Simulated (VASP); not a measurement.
# Ga2Pt: which input changes matter

Which changes to a sound input spoil a run on Ga2Pt, which are harmless, and which give a warning? All runs use LDA. The start is a cell from a database of measured crystal structures.

Main program and level: VASP 6.6.1; LDA; plane waves and PAW (Ga_d, Pt).

The database entry behind the starting cell differs from later determinations by our own check (0.1 to 0.3 % short, probably kX units), so it need not match the best structure at ambient conditions.

## 1. Starting point

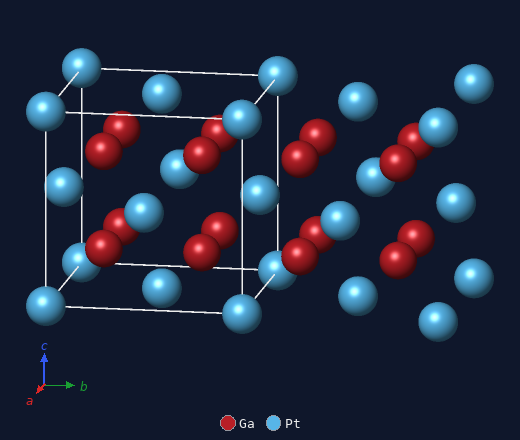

The starting structure, seen slightly off an axis (gallium red, platinum blue). 1×2×1 cells are drawn. This picture shows the conventional cell, with its axes. Some periodic images of atoms are drawn too.

## 2. Reference run

A single point gives energy, forces and stress at these settings. LDA, the lowest rung, knows the local density alone.

Input file INCAR:

```
SYSTEM = Ga2Pt
PREC = Accurate
ENCUT = 400
EDIFF = 1E-06
NELM = 100
ISMEAR = -1
SIGMA = 0.05
LREAL = .FALSE.
ALGO = Normal
GGA = CA
NBANDS = 24
LASPH = .TRUE.
LORBIT = 11
LWAVE = .FALSE.
LCHARG = .FALSE.
KPAR = 4
ISIF = 2
```

Input file POSCAR:

```
Ga2Pt
1.0
    0.0000000000      2.9555000000      2.9555000000
    2.9555000000      0.0000000000      2.9555000000
    2.9555000000      2.9555000000      0.0000000000
Ga Pt
2 1
Direct
    0.2500000000      0.2500000000      0.2500000000
    0.7500000000      0.7500000000      0.7500000000
    0.0000000000      0.0000000000      0.0000000000
```

Input file KPOINTS:

```
Automatic mesh
0
Gamma
7 7 7
0 0 0
```

The projector-augmented-wave data sets are Ga_d and Pt (LDA family, release 64).

The run is started by

```bash
> mpirun -np 4 vasp_std
```

The log of the run:

```text
[banner, memory and clock lines left out]
running    4 mpi-ranks, on    1 nodes
 distrk:  each k-point on    1 cores,    4 groups
 distr:  one band on    1 cores,    1 groups

 POSCAR found type information on POSCAR GaPt
 POSCAR found :  2 types and       3 ions
 LDA part: xc-table for (Slater(with rela. corr.)+CA(PZ))
 , standard interpolation
 POSCAR, INCAR and KPOINTS ok, starting setup
 FFT: planning ... GRIDC
 FFT: planning ... GRID_SOFT
 FFT: planning ... GRID
 WAVECAR not read
 entering main loop
       N       E                     dE             d eps       ncg     rms          rms(c)
DAV:   1     0.222418954535E+03    0.22242E+03   -0.15561E+04  1048   0.225E+03
DAV:   2     0.291672299445E+01   -0.21950E+03   -0.21129E+03  1080   0.453E+02
DAV:   3    -0.165828172265E+02   -0.19500E+02   -0.19259E+02  1080   0.111E+02
DAV:   4    -0.169689928415E+02   -0.38618E+00   -0.38591E+00  1136   0.176E+01
DAV:   5    -0.169796260619E+02   -0.10633E-01   -0.10633E-01  1200   0.258E+00    0.872E+00
DAV:   6    -0.165652203851E+02    0.41441E+00   -0.13020E+00  1112   0.896E+00    0.344E+00
DAV:   7    -0.164826090784E+02    0.82611E-01   -0.10407E-01  1344   0.429E+00    0.206E+00
DAV:   8    -0.164535218988E+02    0.29087E-01   -0.38063E-02  1384   0.132E+00    0.295E-01
DAV:   9    -0.164529419750E+02    0.57992E-03   -0.35006E-03  1144   0.861E-01    0.115E-01
DAV:  10    -0.164529569370E+02   -0.14962E-04   -0.33509E-04  1216   0.183E-01    0.282E-02
DAV:  11    -0.164529484717E+02    0.84652E-05   -0.63133E-05  1256   0.108E-01    0.606E-03
DAV:  12    -0.164529481718E+02    0.29989E-06   -0.37990E-06  1040   0.255E-02
   1 F= -.16452948E+02 E0= -.16448344E+02  d E =-.920932E-02
```

Wall time 2.8 s (4 MPI ranks of Intel Xeon 6975P-C (Granite Rapids), shared host); peak memory 0.54 GiB.

The logs omit lines about the potential files and the build; timing stands in the text.

From OUTCAR (step 2):

```text
ion  position               nearest neighbor table
   1  0.250  0.250  0.250-   3 2.56   3 2.56   3 2.56   3 2.56
   2  0.750  0.750  0.750-   3 2.56   3 2.56   3 2.56   3 2.56
   3  0.000  0.000  0.000-   2 2.56   2 2.56   2 2.56   1 2.56   1 2.56   1 2.56   2 2.56   1 2.56

  LATTYP: Found a face centered cubic cell.
 ALAT       =     5.9110000000

 Subroutine GETGRP returns: Found 48 space group operations
 (whereof 48 operations were pure point group operations)

The static configuration has the point symmetry O_h .

 Found     20 irreducible k-points:

   k-points           NKPTS =     20   k-points in BZ     NKDIM =     20   number of bands    NBANDS=     24

   dimension x,y,z NGX =    28 NGY =   28 NGZ =   28
   dimension x,y,z NGXF=    56 NGYF=   56 NGZF=   56

   ENCUT  =  400.0 eV  29.40 Ry    5.42 a.u.   6.82  6.82  6.82*2*pi/ulx,y,z

   NELECT =      36.0000    total number of electrons

 k-points in reciprocal lattice and weights: Automatic mesh
   0.00000000  0.00000000  0.00000000       0.003
   0.14285714  0.00000000  0.00000000       0.023
   0.28571429  0.00000000  0.00000000       0.023
   0.42857143  0.00000000  0.00000000       0.023
   0.14285714  0.14285714  0.00000000       0.017
   0.28571429  0.14285714  0.00000000       0.070
   0.42857143  0.14285714  0.00000000       0.070
  -0.42857143  0.14285714  0.00000000       0.070
  -0.28571429  0.14285714  0.00000000       0.070
[...]
-0.42857143  0.42857143  0.14285714       0.070
  -0.28571429  0.42857143  0.14285714       0.070

 average (electrostatic) potential at core
       1 -64.3175       2 -64.3175       3 -67.3900

 E-fermi :   7.0619

 k-point     1 :       0.0000    0.0000    0.0000
  band No.  band energies     occupation
    ...
     13       1.9924      2.00000
     14       1.9924      2.00000
     15       3.7347      2.00000
     16       3.7347      2.00000
     17       7.0465      1.15277
     18      12.2606      0.00000
     19      12.2606      0.00000
     20      12.2606      0.00000
     21      12.2812      0.00000
     22      12.2812      0.00000
    ...

 k-point     2 :       0.1429    0.0000    0.0000
  band No.  band energies     occupation
    ...
     12       1.6179      2.00000
     13       2.1082      2.00000
     14       2.1082      2.00000
     15       3.6825      2.00000
     16       3.6825      2.00000
     17       7.3414      0.00745
     18       9.3416      0.00000
     19      10.8146      0.00000
     20      10.8146      0.00000
     21      12.5168      0.00000
    ...

 k-point     3 :       0.2857    0.0000    0.0000
  band No.  band energies     occupation
    ...
     13       2.3417      2.00000
     14       2.3417      2.00000
     15       3.6551      2.00000
     16       3.6551      2.00000
     17       5.6573      2.00000
     18       9.2451      0.00000
     19       9.4223      0.00000
     20       9.4223      0.00000
     21      11.6342      0.00000
     22      12.6141      0.00000
    ...

  Total       -0.8557730     -0.8557730     -0.8557730      0.0000000      0.0000000     -0.0000000
  in kB      -26.5549982    -26.5549982    -26.5549982      0.0000000      0.0000000     -0.0000000
  external PRESSURE =     -26.5549982 kB  Pullay stress =       0.0000000 kB

  energy-cutoff  :      400.00
  volume of cell :       51.63
      direct lattice vectors                 reciprocal lattice vectors
     0.000000000  2.955500000  2.955500000    -0.169176112  0.169176112  0.169176112
     2.955500000  0.000000000  2.955500000     0.169176112 -0.169176112  0.169176112
     2.955500000  2.955500000  0.000000000     0.169176112  0.169176112 -0.169176112

 POSITION                                       TOTAL-FORCE (eV/Angst)
 -----------------------------------------------------------------------------------
      1.47775      1.47775      1.47775        -0.000000      0.000000      0.000000
      4.43325      4.43325      4.43325         0.000000      0.000000     -0.000000
      0.00000      0.00000      0.00000         0.000000     -0.000000      0.000000
 -----------------------------------------------------------------------------------
    total drift:                                0.000000      0.000000      0.000000

  FREE ENERGIE OF THE ION-ELECTRON SYSTEM (eV)
  ---------------------------------------------------
  free  energy   TOTEN  =       -16.4529481718 eV

  energy  without entropy=      -16.4437388528  energy(sigma->0) =      -16.44834351

 total charge
# of ion       s       p       d       tot
------------------------------------------
    1        0.891   0.748  10.016  11.656
    2        0.891   0.748  10.016  11.656
    3        0.786   0.643   8.184   9.613
--------------------------------------------------
tot          2.568   2.140  28.217  32.924

[... 3 further parts left out ...]
```

The k-mesh is coarse for a metal. At this level the cell is under a tension of 2.7 GPa, so at these settings it is away from equilibrium.

Numbers from this step:

* SCF cycles: 12
* electrons: 36
* bands: 24
* irreducible k-points: 20
* symmetry operations: 48
* free energy (TOTEN): -16.45 eV
* energy at zero smearing: -16.45 eV
* Fermi energy: 7.062 eV
* pressure: -2.655 GPa
* metallic: yes

The pressure is -2.66 GPa and the largest force 0.000 eV/Å, so the cell is not at a minimum at these settings.

## 3. A single point (LDA), changed input

A single point gives energy, forces and stress at these settings. Some settings are moved from the usual, to see what they do.

INCAR: that of step 2 with these lines changed.

```diff
@@ -11,3 +11,3 @@
 NBANDS = 24
-LASPH = .TRUE.
+LASPH = .FALSE.
 LORBIT = 11
@@ -17 +17,2 @@
 ISIF = 2
+MAXMIX = 10
```

POSCAR is that of step 2.

Input file KPOINTS:

```
Automatic mesh
0
Gamma
6 6 6
0 0 0
```

The run is started by

```bash
> mpirun -np 4 vasp_std
```

The log of the run:

```text
[... set-up lines as in an earlier step ...]
 entering main loop
       N       E                     dE             d eps       ncg     rms          rms(c)
DAV:   1     0.226975985304E+03    0.22698E+03   -0.15159E+04   808   0.225E+03
DAV:   2     0.431969762800E+01   -0.22266E+03   -0.21364E+03   832   0.459E+02
DAV:   3    -0.165578187729E+02   -0.20878E+02   -0.20712E+02   936   0.114E+02
DAV:   4    -0.169796659811E+02   -0.42185E+00   -0.42171E+00   840   0.182E+01
DAV:   5    -0.169915670738E+02   -0.11901E-01   -0.11897E-01  1088   0.274E+00    0.872E+00
DAV:   6    -0.165710471441E+02    0.42052E+00   -0.13133E+00   824   0.907E+00    0.347E+00
DAV:   7    -0.164866553126E+02    0.84392E-01   -0.11206E-01  1056   0.438E+00    0.210E+00
DAV:   8    -0.164561512401E+02    0.30504E-01   -0.39525E-02  1072   0.136E+00    0.306E-01
DAV:   9    -0.164555423133E+02    0.60893E-03   -0.35794E-03   912   0.864E-01    0.120E-01
DAV:  10    -0.164555549026E+02   -0.12589E-04   -0.28922E-04   960   0.156E-01    0.320E-02
DAV:  11    -0.164555494178E+02    0.54848E-05   -0.48773E-05  1000   0.969E-02    0.631E-03
DAV:  12    -0.164555491573E+02    0.26057E-06   -0.33092E-06   744   0.244E-02
   1 F= -.16455549E+02 E0= -.16450652E+02  d E =-.979350E-02
```

It took 2.4 s on 4 MPI ranks; peak memory 0.53 GiB.

Parts of OUTCAR (step 3):

```text
The static configuration has the point symmetry O_h .

 Found     16 irreducible k-points:

   k-points           NKPTS =     16   k-points in BZ     NKDIM =     16   number of bands    NBANDS=     24

   NELECT =      36.0000    total number of electrons

 E-fermi :   6.9750

 k-point     1 :       0.0000    0.0000    0.0000
  band No.  band energies     occupation
    ...
     12       1.9930      2.00000
     13       1.9930      2.00000
     14       1.9930      2.00000
     15       3.7372      2.00000
     16       3.7372      2.00000
     17       7.0432      0.40719
     18      12.2596      0.00000
     19      12.2596      0.00000
     20      12.2596      0.00000
     21      12.2809      0.00000
    ...

 k-point     2 :       0.1667    0.0000    0.0000
  band No.  band energies     occupation
    ...
     12       1.5049      2.00000
     13       2.1460      2.00000
     14       2.1460      2.00000
     15       3.6720      2.00000
     16       3.6720      2.00000
     17       7.2865      0.00393
     18       9.0414      0.00000
     19      10.5701      0.00000
     20      10.5701      0.00000
     21      12.3581      0.00000
    ...

  Total       -0.8533401     -0.8533401     -0.8533401      0.0000000     -0.0000000      0.0000000
  in kB      -26.4795048    -26.4795048    -26.4795048      0.0000000     -0.0000000      0.0000000
  external PRESSURE =     -26.4795048 kB  Pullay stress =       0.0000000 kB

 POSITION                                       TOTAL-FORCE (eV/Angst)
 -----------------------------------------------------------------------------------
      1.47775      1.47775      1.47775         0.000000     -0.000000      0.000000
      4.43325      4.43325      4.43325        -0.000000     -0.000000     -0.000000
      0.00000      0.00000      0.00000         0.000000      0.000000     -0.000000
 -----------------------------------------------------------------------------------
    total drift:                                0.000000      0.000000      0.000000

  FREE ENERGIE OF THE ION-ELECTRON SYSTEM (eV)
  ---------------------------------------------------
  free  energy   TOTEN  =       -16.4555491573 eV

  energy  without entropy=      -16.4457556527  energy(sigma->0) =      -16.45065240

 total charge
# of ion       s       p       d       tot
------------------------------------------
    1        0.890   0.747  10.017  11.654
    2        0.890   0.747  10.017  11.654
    3        0.791   0.642   8.182   9.615
--------------------------------------------------
tot          2.571   2.137  28.215  32.924

[... 6 parts as in an earlier step ...]

[... 6 further parts left out ...]
```

The mesh holds 16 irreducible points against 20. MAXMIX acts on the way to self-consistency or on speed; a fully converged result doesn't depend on them, though slow mixing can meet EDIFF with the stress still off. At this level the cell is under a tension of 2.6 GPa, so at these settings it is away from equilibrium.

Numbers from this step:

| Quantity | Value |
| --- | --- |
| irreducible k-points | 16 |
| free energy (TOTEN) | -16.46 eV |
| Fermi energy | 6.975 eV |
| pressure | -2.648 GPa |

Against the reference run the energy at zero smearing moves by -0.77 meV an atom and the pressure by +0.01 GPa.

## 4. A single point (LDA), changed input, try 2

This step: LDA, spin-polarised from a default ferromagnetic start; plane waves and PAW (Ga_d, Pt) (VASP 6.6.1).

This run is made with a changed input; what comes of it follows.

Input file INCAR:

```
SYSTEM = Ga2Pt
PREC = Accurate
ENCUT = 400
EDIFF = 1E-06
NELM = 79
ISMEAR = -1
SIGMA = 0.05
LREAL = .FALSE.
ALGO = Normal
GGA = CA
NBANDS = 24
LASPH = .TRUE.
LORBIT = 11
LWAVE = .FALSE.
LCHARG = .FALSE.
KPAR = 4
ISIF = 2
ISPIN = 2
NUPDOWN = 60
```

POSCAR is that of step 3.

Input file KPOINTS:

```
Automatic mesh
0
Gamma
7 7 7
0 0 0
```

The run is started by

```bash
> mpirun -np 4 vasp_std
```

The log of the run:

```text
[banner, memory and clock lines left out]
running    4 mpi-ranks, on    1 nodes
[...]
|                                                                             |
|           W    W    AA    RRRRR   N    N  II  N    N   GGGG   !!!           |
|           W    W   A  A   R    R  NN   N  II  NN   N  G    G  !!!           |
|           W    W  A    A  R    R  N N  N  II  N N  N  G       !!!           |
|           W WW W  AAAAAA  RRRRR   N  N N  II  N  N N  G  GGG   !            |
|           WW  WW  A    A  R   R   N   NN  II  N   NN  G    G                |
|           W    W  A    A  R    R  N    N  II  N    N   GGGG   !!!           |
|                                                                             |
|     You requested a magnetic or noncollinear calculation, but did not       |
|     specify the initial magnetic moment with the MAGMOM tag. Note that      |
|     a default of 20 will be used for all atoms. This ferromagnetic          |
|     setup may break the symmetry of the crystal, in particular it may       |
|     rule out finding an antiferromagnetic solution. Thence, we              |
|     recommend setting the initial magnetic moment manually or verifying     |
|     carefully that this magnetic setup is desired.                          |
|                                                                             |

 LDA part: xc-table for (Slater(with rela. corr.)+CA(PZ))
 , standard interpolation
 POSCAR, INCAR and KPOINTS ok, starting setup
[...]
entering main loop
       N       E                     dE             d eps       ncg     rms          rms(c)
```

Elapsed: 4.6 min, on 4 MPI ranks.

The run was cut off at its time limit.

The fault in the input: moment fixed beyond the electrons at hand (ISPIN = 2 and NUPDOWN = 60). NUPDOWN must fit the electron count.

## 5. Total energy, forces and stress (LDA), changed input

This step: LDA; plane waves and PAW (Ga_d, Pt) (VASP 6.6.1).

A single point gives energy, forces and stress at these settings. Some settings are moved from the usual, to see what they do.

Input file INCAR:

```
SYSTEM = Ga2Pt
PREC = Accurate
ENCUT = 400
EDIFF = 1E-06
NELM = 100
ISMEAR = -1
SIGMA = 0.05
LREAL = .FALSE.
ALGO = Normal
GGA = CA
NBANDS = 30
LASPH = .TRUE.
LORBIT = 11
LWAVE = .FALSE.
LCHARG = .FALSE.
KPAR = 4
ISIF = 2
ISYM = 1
```

POSCAR is that of step 4.

KPOINTS is that of step 4.

The run is started by

```bash
> mpirun -np 4 vasp_std
```

The log of the run:

```text
[... set-up lines as in an earlier step ...]
 entering main loop
       N       E                     dE             d eps       ncg     rms          rms(c)
DAV:   1     0.254585761405E+03    0.25459E+03   -0.14036E+04  1374   0.181E+03
DAV:   2     0.129337683741E+02   -0.24165E+03   -0.22568E+03  1242   0.441E+02
DAV:   3    -0.162347316638E+02   -0.29169E+02   -0.28755E+02  1332   0.109E+02
DAV:   4    -0.169616924443E+02   -0.72696E+00   -0.72641E+00  1426   0.191E+01
DAV:   5    -0.169796171621E+02   -0.17925E-01   -0.17923E-01  1512   0.274E+00    0.872E+00
DAV:   6    -0.165658953916E+02    0.41372E+00   -0.94847E-01  1392   0.717E+00    0.348E+00
DAV:   7    -0.164826332534E+02    0.83262E-01   -0.70207E-02  1662   0.358E+00    0.208E+00
DAV:   8    -0.164535748280E+02    0.29058E-01   -0.33991E-02  1662   0.106E+00    0.286E-01
DAV:   9    -0.164529401524E+02    0.63468E-03   -0.26783E-03  1440   0.665E-01    0.105E-01
DAV:  10    -0.164529536288E+02   -0.13476E-04   -0.21845E-04  1524   0.151E-01    0.221E-02
DAV:  11    -0.164529480244E+02    0.56044E-05   -0.30849E-05  1402   0.721E-02    0.597E-03
DAV:  12    -0.164529481721E+02   -0.14773E-06   -0.28186E-06  1278   0.161E-02
   1 F= -.16452948E+02 E0= -.16448344E+02  d E =-.920934E-02
```

Elapsed: 3 s, on 4 MPI ranks; peak memory 0.56 GiB; 10 s of CPU time.

From OUTCAR (step 5):

```text
The static configuration has the point symmetry O_h .

 Found     20 irreducible k-points:

   k-points           NKPTS =     20   k-points in BZ     NKDIM =     20   number of bands    NBANDS=     30

   NELECT =      36.0000    total number of electrons

 E-fermi :   7.0619

 k-point     1 :       0.0000    0.0000    0.0000
  band No.  band energies     occupation
    ...
     13       1.9924      2.00000
     14       1.9924      2.00000
     15       3.7347      2.00000
     16       3.7347      2.00000
     17       7.0465      1.15263
     18      12.2606      0.00000
     19      12.2606      0.00000
     20      12.2606      0.00000
     21      12.2812      0.00000
     22      12.2812      0.00000
    ...

 k-point     2 :       0.1429    0.0000    0.0000
  band No.  band energies     occupation
    ...
     12       1.6180      2.00000
     13       2.1082      2.00000
     14       2.1082      2.00000
     15       3.6825      2.00000
     16       3.6825      2.00000
     17       7.3414      0.00745
     18       9.3416      0.00000
     19      10.8146      0.00000
     20      10.8146      0.00000
     21      12.5168      0.00000
    ...

  Total       -0.8499394     -0.8499394     -0.8499394      0.0000000      0.0000000      0.0000000
  in kB      -26.3739778    -26.3739778    -26.3739778      0.0000000      0.0000000      0.0000000
  external PRESSURE =     -26.3739778 kB  Pullay stress =       0.0000000 kB

 POSITION                                       TOTAL-FORCE (eV/Angst)
 -----------------------------------------------------------------------------------
      1.47775      1.47775      1.47775         0.000000      0.000000      0.000000
      4.43325      4.43325      4.43325        -0.000000     -0.000000     -0.000000
      0.00000      0.00000      0.00000        -0.000000      0.000000     -0.000000
 -----------------------------------------------------------------------------------
    total drift:                                0.000000      0.000000      0.000000

  FREE ENERGIE OF THE ION-ELECTRON SYSTEM (eV)
  ---------------------------------------------------
  free  energy   TOTEN  =       -16.4529481721 eV

  energy  without entropy=      -16.4437388320  energy(sigma->0) =      -16.44834350

[... 9 parts as in an earlier step ...]

[... 4 further parts left out ...]
```

Empty bands beyond the smearing tail don't enter the ground state, so NBANDS mostly costs time.

This step gave:

* bands: 30
* irreducible k-points: 20
* free energy (TOTEN): -16.45 eV
* Fermi energy: 7.062 eV
* pressure: -2.637 GPa

Against the reference run the energy at zero smearing moves by +0.00 meV an atom and the pressure by +0.02 GPa.

(Continued in part 2 of 2.)

[Lines on the potential files, build, host, timing and source positions are cut from VASP's logs without a mark.]

[Logs are printed without paths, hosts, clocks, repeated set-up lines and the standing remarks that a program may print on its own settings, such as how far it seeks lower states.]

[Hosts, paths, dates, database ids (printed as entryN), source tags and the programs' standing remarks are cut or masked in the printed files.]

[A measured line is paired with the nearest computed mode of its activity, which favours agreement.]

[In band tables of VASP the shares of atoms and orbitals are scaled to a sum of 1 inside the atoms' spheres.]
